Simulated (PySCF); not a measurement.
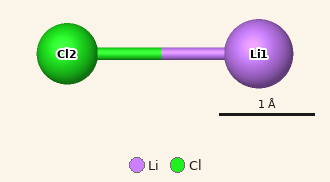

**Figure 1.** The input geometry (ball-and-stick view, seen at a tilt; atoms are numbered from 1 in the order of the input). Sticks mark near contacts. Bond lengths as drawn: Cl–Li 2.01 Å.

## EOM-CCSD calculation of LiCl

- system: LiCl, SMILES [Li][Cl]
- method: EOM-CCSD/cc-pVTZ, vertical, frozen core, gas phase (PySCF 2.14.0)

The geometry comes from this level: PBE0-D3(BJ)/def2-TZVP.

The input
```
{"job": {"kind": "eom", "basis": "cc-pVTZ", "nip": 8}, "charge": 0, "multiplicity": 1}
Li     0.000000    -0.000000    -0.028287
Cl    -0.000000     0.000000     1.985507
```

The first line tells a small driver script what to run in PySCF; the rest is the geometry in Å.

Hardware: 2 threads of Arm Neoverse V2, 24 GiB of memory available, shared host.

Output
```
E(HF) = -467.0510698858
E(MP2) = -467.2648500430
E(CCSD) = -467.2830308310
T1 diagnostic = 0.0055

EOM-IP-CCSD (eV)   Koopmans (eV)
   9.9187      10.3172
   9.9187      10.3172
  10.6015      11.0821
```

Results in brief

| quantity | value |
| --- | --- |
| outcome | converged |
| Hartree–Fock energy | −467.051070 hartree |
| MP2 energy | −467.264850 hartree |
| CCSD energy | −467.283031 hartree |
| T1 diagnostic | 0.006 |
| wall time | 1.7 s (CPU time 2.6 s) |
| peak memory | 0.27 GiB |
